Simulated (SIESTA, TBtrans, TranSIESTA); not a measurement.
# Transport through 4 layers of Rh in Ni(100), on the host's in-plane sites, part 2 of 4

Aim: the magnetoresistance of 4 layers of Rh in Ni(100), on the host's in-plane sites. The current runs along the third cell vector; the first and last atoms are layers of the leads.

SIESTA 5.4.2, TranSIESTA 5.4.2 and TBtrans 5.4.2; PBE, numerical atomic orbitals (SZP), PseudoDojo norm-conserving files converted to PSML; Green functions with half-infinite leads (the session's first sound run).

So far. Step 2 (Bulk run of the lead): SIESTA lists orbital radii in bohr. The longest on the lead's atoms, 6.17 bohr, is 3.26 Å, so two such orbitals overlap up to 6.53 Å; the nearest atoms of layers two apart are 8.97 Å apart. The projectors of the pseudopotentials let the Hamiltonian reach a little farther than the overlap.

### Step 3. The junction at zero bias, case parallel

This step: PBE, numerical atomic orbitals (SZP), PseudoDojo norm-conserving files converted to PSML; open system by non-equilibrium Green functions (TranSIESTA 5.4.2).

Now the junction itself. A periodic cycle gives a start, then the density is found from Green functions with open boundaries, summed on a complex contour that starts below the deepest valence shell.

Input file DEV.fdf:

```
SystemLabel DEV
NumberOfAtoms 16
NumberOfSpecies 2
%block ChemicalSpeciesLabel
  1 28 Ni
  2 45 Rh
%endblock ChemicalSpeciesLabel
LatticeConstant 1.0 Ang
%block LatticeVectors
  2.489016 0.000000 0.000000
  0.000000 2.489016 0.000000
  0.000000 0.000000 30.188616
%endblock LatticeVectors
AtomicCoordinatesFormat Ang
%block AtomicCoordinatesAndAtomicSpecies
  0.000000 0.000000 0.880000 1
  1.244508 1.244508 2.640000 1
  0.000000 0.000000 4.400000 1
  1.244508 1.244508 6.160000 1
  0.000000 0.000000 7.920000 1
  1.244508 1.244508 9.680000 1
  0.000000 0.000000 11.693577 2
  1.244508 1.244508 13.960731 2
  0.000000 0.000000 16.227885 2
  1.244508 1.244508 18.495039 2
  0.000000 0.000000 20.508616 1
  1.244508 1.244508 22.268616 1
  0.000000 0.000000 24.028616 1
  1.244508 1.244508 25.788616 1
  0.000000 0.000000 27.548616 1
  1.244508 1.244508 29.308616 1
%endblock AtomicCoordinatesAndAtomicSpecies
%block DM.InitSpin
  1 0.70
  2 0.70
  3 0.70
  4 0.70
  5 0.70
  6 0.70
  11 0.70
  12 0.70
  13 0.70
  14 0.70
  15 0.70
  16 0.70
%endblock DM.InitSpin
XC.Functional GGA
XC.Authors PBE
PAO.BasisSize SZP
PAO.EnergyShift 0.01 Ry
PAO.SplitNorm 0.15
Mesh.Cutoff 300 Ry
ElectronicTemperature 300 K
Spin polarized
MaxSCFIterations 200
SCF.MustConverge true
SCF.DM.Tolerance 0.002
SCF.H.Tolerance 0.03 eV
TS.SCF.DM.Tolerance 0.0001
TS.SCF.H.Tolerance 2.205e-04 Ry
SCF.Mixer.Method Pulay
SCF.Mixer.Weight 0.05
SCF.Mixer.History 10
WriteMullikenPop 1
%block kgrid.MonkhorstPack
  10 0 0 0.0
  0 10 0 0.0
  0 0 2 0.0
%endblock kgrid.MonkhorstPack
%block TS.Elecs
  Left
  Right
%endblock TS.Elecs
%block TS.Elec.Left
  HS ELEC.TSHS
  DM-init bulk
  chemical-potential Left
  semi-inf-direction -A3
  electrode-position 1
  bulk true
  Eta 0.0001 eV
  Out-of-core true
  tbt.Out-of-core false
%endblock TS.Elec.Left
%block TS.Elec.Right
  HS ELEC.TSHS
  DM-init bulk
  chemical-potential Right
  semi-inf-direction +A3
  electrode-position end -1
  bulk true
  Eta 0.0001 eV
  Out-of-core true
  tbt.Out-of-core false
%endblock TS.Elec.Right
%block TS.ChemPots
  Left
  Right
%endblock TS.ChemPots
%block TS.ChemPot.Left
  mu V/2
  contour.eq
    begin
      C-Left
      T-Left
    end
%endblock TS.ChemPot.Left
%block TS.Contour.C-Left
  part circle
  from -130.0 eV + V/2 to -10 kT + V/2
  points 40
  method g-legendre
%endblock TS.Contour.C-Left
%block TS.Contour.T-Left
  part tail
  from prev to inf
  points 10
  method g-fermi
%endblock TS.Contour.T-Left
%block TS.ChemPot.Right
  mu -V/2
  contour.eq
    begin
      C-Right
      T-Right
    end
%endblock TS.ChemPot.Right
%block TS.Contour.C-Right
  part circle
  from -130.0 eV - V/2 to -10 kT - V/2
  points 40
  method g-legendre
%endblock TS.Contour.C-Right
%block TS.Contour.T-Right
  part tail
  from prev to inf
  points 10
  method g-fermi
%endblock TS.Contour.T-Right
TS.Elecs.Neglect.Principal true
TS.Contours.Eq.Pole 2.5 eV
%block TS.Contours.nEq
  neq
%endblock TS.Contours.nEq
%block TS.Contour.nEq.neq
  part line
  from -|V|/2 - 5 kT to |V|/2 + 5 kT
  delta 0.02 eV
  method mid-rule
%endblock TS.Contour.nEq.neq
Diag.ParallelOverK true
SaveElectrostaticPotential true
DM.UseSaveDM true
SolutionMethod transiesta
TS.Voltage 0 eV
TS.SCF.dQ.Converge false
TS.Contours.nEq.Eta 0.005 eV
```

Command:

```
$ OMP_NUM_THREADS=1 mpirun -n 4 siesta DEV.fdf > parallel.scf0.out
```

What it wrote:

```text
[set-up: chosen lines alone; mixer, timer, moment and ruler lines and repeats of a warning are left out throughout]
                           *  WELCOME TO SIESTA  *
reinit: Reading from file DEV.fdf
reinit: System Label: DEV
Semicore shell(s) with  8 electrons included in the valence for Ni
Semicore shell(s) with  8 electrons included in the valence for Rh
# WARNING: This information might be incomplete!
siesta: System type = bulk
initatomlists: Number of atoms, orbitals, and projectors:     16   208   288
redata: Spin configuration                          = collinear
redata: Mesh Cutoff                                 =   300.0000 Ry
redata: Max. number of SCF Iter                     =      200
Total number of electrons:   284.000000
siesta: k-grid: Number of k-points = 116
Electrode: Left has very few k-points in the semi-infinite direction, at least 20 is recommended.
ts: Voltage                                         =    0.0000 Volts
ts: Electronic temperature                          =  300.000000 K
ts: Solution method                                 =    BTD
ts:           >> Electrodes <<
ts: >> Left
ts:   Semi-infinite direction for electrode         = negative wrt. E3
ts:   Chemical shift                                =    0.000000 eV
ts:   Electronic temperature                        =  300.000000 K
ts:   Bulk H, S in electrode region                 =    T
ts: >> Right
ts:   Semi-infinite direction for electrode         = positive wrt. E3
ts:   Chemical shift                                =    0.000000 eV
ts:   Electronic temperature                        =  300.000000 K
ts:   Bulk H, S in electrode region                 =    T
ts:            >> Residual contour <<
ts:    Number of poles                              =   16
ts:          >> Equilibrium contour <<
 Left principal cell is perfect!
 Right principal cell is perfect!
Attempting to read DM, EDM from TSDE file... Failed...
Attempting to read DM from file... Failed...
transiesta: Initialization run using siesta
InitMesh: MESH = 30 x 30 x 320 = 288000
InitMesh: Mesh cutoff (required, used) =   300.000   310.539 Ry
[...]
iscf     Eharris(eV)        E_KS(eV)     FreeEng(eV)     dDmax    Ef(eV) dHmax(eV)
   scf:    1   -67430.892027   -67496.318410   -67496.378524  0.917625 -0.881825 78.706184
   scf:    2   -47884.604749   -61160.630374   -61160.675896  0.362481 -2.219221**********
   scf:    3   -67471.471809   -67430.375183   -67430.433302  0.409856 -1.027821 72.281060
   scf:    4   -67440.484002   -67481.407836   -67481.469409  0.090923 -1.123718101.847694
   scf:    5   -67517.835839   -67513.323692   -67513.380262  0.039351 -1.393574 31.524311
   scf:    6   -67522.973798   -67519.080691   -67519.137664  0.026452 -2.004888 19.162520
   scf:    7   -67527.181193   -67525.858429   -67525.919060  0.056852 -3.419518 21.148996
   scf:    8   -67526.640606   -67526.392457   -67526.454245  0.009577 -3.420154 18.340959
   scf:    9   -67527.448810   -67527.009508   -67527.071407  0.004081 -3.399177 11.140812
   scf:   10   -67526.982208   -67527.015897   -67527.077782  0.001170 -3.396253 11.028064
   scf:   11   -67527.284097   -67527.182629   -67527.243683  0.011603 -3.287580  8.924683
   scf:   12   -67527.075396   -67527.404495   -67527.466343  0.007321 -3.265879  3.641958
   scf:   13   -67527.443105   -67527.462726   -67527.523956  0.002938 -3.261714  0.657493
   scf:   14   -67527.465390   -67527.465105   -67527.526323  0.000838 -3.251974  0.283611
   scf:   15   -67527.463531   -67527.464685   -67527.525780  0.000817 -3.264482  0.672771
   scf:   16   -67527.466906   -67527.465864   -67527.526820  0.001001 -3.264117  0.629273
   scf:   17   -67527.467926   -67527.467008   -67527.527834  0.001192 -3.265332  0.604024
   scf:   18   -67527.471042   -67527.469030   -67527.529512  0.001836 -3.262354  0.656820
   scf:   19   -67527.472979   -67527.471506   -67527.531671  0.002085 -3.257530  0.187402
   scf:   20   -67527.478741   -67527.475205   -67527.534612  0.003805 -3.248449  0.183079
   scf:   21   -67527.475319   -67527.475428   -67527.534739  0.000494 -3.248273  0.243549
   scf:   22   -67527.478657   -67527.477143   -67527.535996  0.002039 -3.246587  0.167092
   scf:   23   -67527.479003   -67527.478117   -67527.536661  0.001380 -3.243061  0.080982
   scf:   24   -67527.478082   -67527.478342   -67527.536682  0.001043 -3.246211  0.355011
[... further lines left out ...]
ts-q:   139.766    71.762     0.250    71.762     0.249  0.279E-01  0.946E+01
ts-scf:    6   -79042.504004   -79042.573669   -79042.573669  0.000666 -3.237758  1.147884
ts-q:   139.750    71.762     0.247    71.762     0.248  0.771E-02  0.946E+01
ts-scf:    7   -79042.313367   -79042.446957   -79042.446957  0.000931 -3.237758  0.188694
ts-q:   139.740    71.762     0.245    71.762     0.245 -0.783E-02  0.947E+01
ts-scf:    8   -79042.189981   -79042.322647   -79042.322647  0.000395 -3.237758  0.489101
ts-q:   139.743    71.762     0.245    71.762     0.245 -0.377E-02  0.947E+01
ts-scf:    9   -79042.388193   -79042.354739   -79042.354739  0.000161 -3.237758  0.265370
ts-q:   139.746    71.762     0.246    71.762     0.246  0.133E-03  0.947E+01
ts-scf:   10   -79042.414984   -79042.384423   -79042.384423  0.000166 -3.237758  0.036177
ts-q:   139.745    71.762     0.245    71.762     0.245 -0.172E-02  0.947E+01
ts-scf:   11   -79042.370675   -79042.377855   -79042.377855  0.000095 -3.237758  0.139285
ts-q:   139.748    71.762     0.246    71.762     0.246  0.214E-02  0.946E+01
ts-scf:   12   -79042.533936   -79042.455545   -79042.455545  0.000437 -3.237758  0.070875
ts-q:   139.747    71.762     0.246    71.762     0.246  0.111E-02  0.946E+01
ts-scf:   13   -79042.442196   -79042.449000   -79042.449000  0.000046 -3.237758  0.012196
ts-q:   139.747    71.762     0.246    71.762     0.246  0.932E-03  0.946E+01
ts-scf:   14   -79042.446806   -79042.447925   -79042.447925  0.000193 -3.237758  0.005434
ts-q:   139.747    71.762     0.246    71.762     0.246  0.929E-03  0.946E+01
ts-scf:   15   -79042.447747   -79042.447836   -79042.447836  0.000044 -3.237758  0.003578
ts-q:   139.747    71.762     0.246    71.762     0.246  0.884E-03  0.946E+01
ts-scf:   16   -79042.443083   -79042.445465   -79042.445465  0.000128 -3.237758  0.004117
ts-q:   139.747    71.762     0.246    71.762     0.246  0.877E-03  0.946E+01
ts-scf:   17   -79042.441036   -79042.443251   -79042.443251  0.000084 -3.237758  0.002354
SCF Convergence by DM+H criterion
max |DM_out - DM_in|         :     0.0000842536
max |H_out - H_in|      (eV) :     0.0023538718
     Q(TS) - Q(dev)          :     0.0008770891
SCF cycle converged after 17 iterations
[...]
siesta: E_KS(eV) =           -67527.6957
[...]
Max    0.425183    constrained
[...]
Max    0.425183    constrained
[...]
transiesta: Charge distribution, target =    284.00000
Total charge                  [Q]  :    146.72953    137.27135    284.00088
Device                        [D]  :     71.73763     68.00908
Left                          [E1] :    37.30907     34.45331
Left                 / device [C1] :     0.12625      0.11965
Right                         [E2] :    37.30907     34.45331
Right                / device [C2] :     0.12625      0.11964
Other                         [O]  :      0.12126      0.11636
Excess charge                [dQ]  :  8.77089E-04
[...]
siesta: Final energy (eV):
siesta:  Band Struct. =  -10098.488041
siesta:       Kinetic =   30302.054703
siesta:       Hartree =   28426.907145
siesta:         Edftu =       0.000000
siesta:       Eso     =       0.000000
siesta:    Ext. field =       0.000000
siesta:         Exch. =   -8599.557403
siesta:         Corr. =    -484.654074
siesta:     Bulk bias =       0.000000
siesta:   Exch.-corr. =   -9084.211477
siesta:  Ion-electron =  -88261.830082
siesta:       Ion-ion =  -28910.616003
siesta:       Ekinion =       0.000000
siesta: D3 dispersion =       0.000000
siesta:         Total =  -67527.695713
ts:         E-dN  =       0.000000
ts:     Band Stru =   -4735.611244
ts:       Kinetic =   12927.735650
ts:      Ion-elec =  -82402.258566
ts:         Total =  -79042.443251
siesta:         Fermi =      -3.237758
siesta: Atomic forces (eV/Ang):
siesta:      1   -0.000000    0.000000    0.000812
siesta:      2   -0.000000    0.000000    0.012773
siesta:      3    0.000000   -0.000000   -0.050400
siesta:      4   -0.000000    0.000000    0.135062
siesta:      5    0.000000   -0.000000   -0.189789
siesta:      6    0.000000   -0.000000    0.424988
siesta:      7   -0.000000    0.000000    0.318630
siesta:      8    0.000000   -0.000000    0.103769
siesta:      9    0.000000   -0.000000   -0.103870
siesta:     10   -0.000000    0.000000   -0.318488
siesta:     11    0.000000   -0.000000   -0.425183
siesta:     12    0.000000   -0.000000    0.189662
siesta:     13   -0.000000    0.000000   -0.134862
siesta:     14    0.000000   -0.000000    0.050412
siesta:     15   -0.000000    0.000000   -0.012739
siesta:     16    0.000000    0.000000   -0.000776
siesta: ----------------------------------------
siesta:    Tot   -0.000000   -0.000000    0.000000
[...]
WARNING: BASIS_ENTHALPY and BASIS_HARRIS_ENTHALPY files are deprecated. They will be removed in future releases.
[...]
Mulliken Atomic Populations:
Atom #   charge [q] valence [e]      Sz [e]  Species
     1     0.000000   18.000000    0.715166  Ni
     2    -0.000003   18.000003    0.715164  Ni
     3    -0.000212   18.000212    0.715229  Ni
     4    -0.003923   18.003923    0.715953  Ni
     5    -0.052221   18.052221    0.747181  Ni
     6     0.207768   17.792232    0.751312  Ni
     7    -0.167943   17.167943    0.322568  Rh
     8     0.016090   16.983910    0.046513  Rh
     9     0.016088   16.983912    0.046513  Rh
    10    -0.167948   17.167948    0.322565  Rh
    11     0.207780   17.792220    0.751317  Ni
    12    -0.052216   18.052216    0.747180  Ni
    13    -0.003919   18.003919    0.715954  Ni
    14    -0.000213   18.000213    0.715229  Ni
    15    -0.000003   18.000003    0.715164  Ni
    16    -0.000000   18.000000    0.715166  Ni
-------------------------------------------
 Total    -0.000877                9.458175
[...]
Job completed
Job completed
```

Run time: 3 min. Hardware: 4 MPI ranks of INTEL XEON PLATINUM 8581C at 2.10GHz (Emerald Rapids), shared host; peak memory 0.93 GiB.

Numbers from this step:

```yaml
orbitals: 208
excess_charge_of_the_open_region: 8.77e-4 e
```

Mulliken moment by atom:

| atom | Mulliken moment (μB) |
| --- | --- |
| Ni1 | 0.716 |
| Ni2 | 0.716 |
| Ni3 | 0.716 |
| Ni4 | 0.716 |
| Ni5 | 0.747 |
| Ni6 | 0.752 |
| Rh7 | 0.322 |
| Rh8 | 0.046 |
| Rh9 | 0.046 |
| Rh10 | 0.322 |
| Ni11 | 0.752 |
| Ni12 | 0.747 |
| Ni13 | 0.716 |
| Ni14 | 0.716 |
| Ni15 | 0.716 |
| Ni16 | 0.716 |

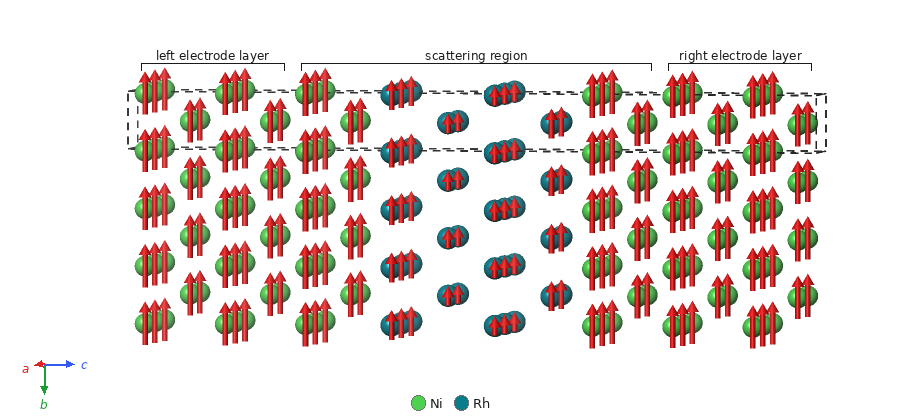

Mulliken moment as arrows, the longest 0.752 μB. Up and down stand for the sign. Arrows give size and sign along the axis of quantisation, drawn up and down the page. Each arrow also spans its atom, so small moments look longer than they are. 2×4×1 cells are drawn. Some periodic images of atoms are drawn too.

The open region is not held to a fixed charge; it ends 8.8e-4 electron over neutrality, which is small.

(Part 2 of 4 ends here.)

[Logs are printed without paths, hosts, clocks, repeated set-up lines and the standing remarks that a program may print on its own settings, such as how far it seeks lower states.]

[Hosts, paths, dates, database ids (printed as entryN), source tags and the programs' standing remarks are cut or masked in the printed files.]

[The hand estimate by Mott's formula is printed only where it lies within 25 % of the full integral.]
